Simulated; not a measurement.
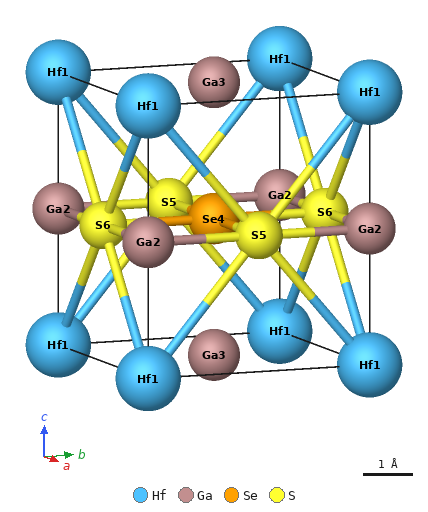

Starting structure of a crystal of HfGa2SeS2 (a generated structure, set up in P4/mmm) (coarse preliminary run). A ball-and-stick model of the cell of the calculation, seen slightly off an axis.

Computed with DFT PBE, scalar-relativistic, plane waves, PAW.

Input file:
```yaml
crystal:
  lattice:
    - [4.9393171263, 0.0, 0.0]
    - [0.0, 4.9393171263, 0.0]
    - [0.0, 0.0, 5.7019179944]
  atoms:
    - { symbol: Hf, position: [0.0, 0.0, 0.0] }
    - { symbol: Ga, position: [0.0, 0.0, 0.5] }
    - { symbol: Ga, position: [0.5, 0.5, 0.0] }
    - { symbol: Se, position: [0.5, 0.5, 0.5] }
    - { symbol: S, position: [0.0, 0.5, 0.5] }
    - { symbol: S, position: [0.5, 0.0, 0.5] }
basis:
  ecutwfc: 420
kpoints:
  mp_grid: { grid: [4, 4, 4] }
hamiltonian:
  xc: pbe
scf:
  occupations: { method: gaussian, width: 0.1 }
  lower_state_search: "off"
output:
  forces: true
  stress: true
  eigenvalues: true
relax:
  adjacent_minimum: "off"
  f_tol: 0.04
  max_steps: 70
  cell: { stress_tol: 0.4 }
```

Command:
```bash
dft run input.yaml --threads 1 --pin off --max-ram 2560MiB --backend cpu --events-out ev --progress --plain --runs-dir out
```

What does the optimiser find from here?

The atoms keep their places relative to the cell (all moves are under 0.005 Å). The drawn cell changes as follows: a = b 4.939 → 4.936 Å (−0.1 %), c 5.702 → 5.673 Å (−0.5 %); the volume changes by −0.6 %. Near-neighbour distances that change, for instance: Hf1–Ga2 2.851 → 2.836 Å, Hf1–S5 3.772 → 3.760 Å. The space group stays P4/mmm (No. 123). After 1 accepted move (2 points after the start) the energy has fallen by 0.3 meV per atom. All forces vanish by symmetry, so only the cell relaxes. The pressure goes from −0.32 to −0.02 GPa. At 1 point the geometry stayed and the basis and grid were re-selected for the new cell (energy shift of less than 0.05 meV per atom at most each time).

Step by step:

| step | E − E(0), meV/atom | pressure, GPa | volume, Å³/atom | note |
| --- | --- | --- | --- | --- |
| 0 | 0.00 | -0.32 | 23.185 |  |
| 1 | -0.31 | -0.02 | 23.040 |  |
| 2 | -0.29 | -0.02 | 23.040 | same geometry, new basis |

Final geometry:

```
CELL_PARAMETERS angstrom
4.93648 0.00000 0.00000
0.00000 4.93648 0.00000
0.00000 0.00000 5.67272
ATOMIC_POSITIONS crystal
Hf 0.00000 0.00000 0.00000
Ga 0.00000 0.00000 0.50000
Ga 0.50000 0.50000 0.00000
Se 0.50000 0.50000 0.50000
S 0.00000 0.50000 0.50000
S 0.50000 0.00000 0.50000
```

Cost: the PBE cell relaxation behind this (6 atoms in its input) took 8.9 s on one thread of AMD EPYC 9R45 (Zen 5), with a peak memory of 0.55 GiB. The host was shared, so the time is rough. The program was a development build.
